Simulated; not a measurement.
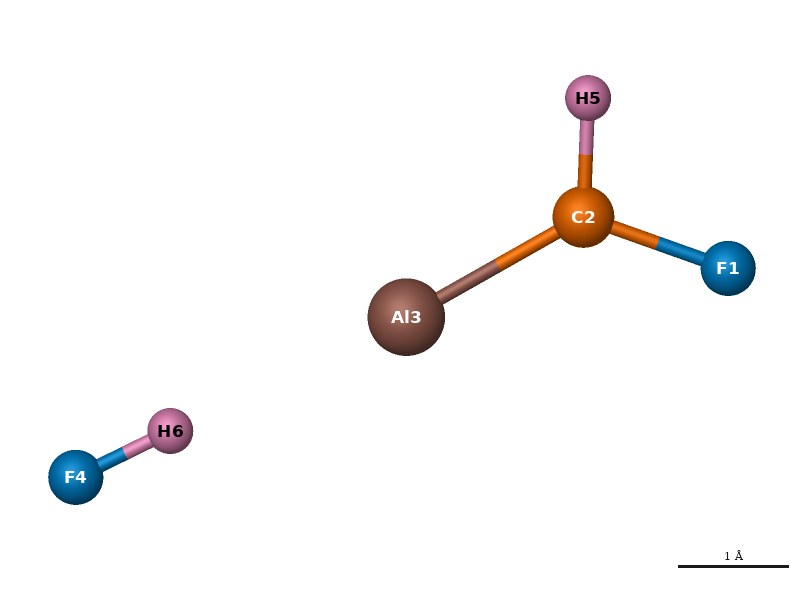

The atoms are numbered. Charge −1, singlet. The geometry was computed by an optimisation with PBE0-D4/def2-TZVPD. No frequency run is at hand to confirm it as a minimum.

Question: Describe the coordination of atom 2.

Answer: C2 has 3 neighbours (F1 at 1.40, Al3 at 1.86, H5 at 1.10 Å); the arrangement is trigonal planar.

Time and hardware: the PBE0-D4/def2-TZVPD run behind this (6 atoms in its input) took 36 s of wall time on 2 threads of Arm Neoverse V1. The host was shared, and the program was a development build.
